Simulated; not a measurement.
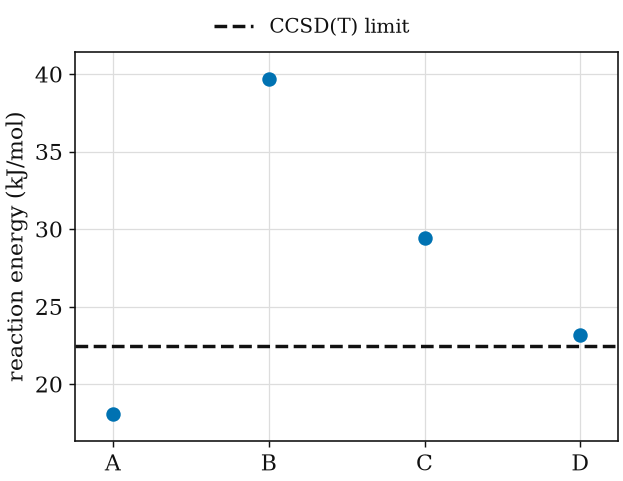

Electronic reaction energy of SiNH₅Se (N[SiH2][SeH]) + InHOBr₂ ([OH][In]([Br])[Br]) → SiNH₄SeBr (N[SiH]([SeH])Br) + InH₂OBr ([OH][InH][Br]) (SMILES in brackets) at several levels (functionals in def2-TZVPP unless a basis is named), isolated molecules at PBE0-D4 triple-zeta geometries, minima by their frequencies, no zero-point or thermal terms. The line is frozen-core CCSD(T) at the basis limit (MP2 extrapolated from triple and quadruple zeta, plus CCSD(T) less MP2 in a smaller set). Core potentials past Kr.

The letters stand for BHLYP, CAM-B3LYP, HF/def2-TZVPP and LC-wPBE. Which is which?

Answer. A: LC-wPBE (18.1 kJ/mol); B: HF/def2-TZVPP (39.7 kJ/mol); C: BHLYP (29.4 kJ/mol); D: CAM-B3LYP (23.2 kJ/mol).

Caveats: no scalar relativity up to krypton; outer-core shells are correlated without core-valence functions, which makes the correlated values less sure; spin-orbit coupling is left out, and with In it can shift these values.
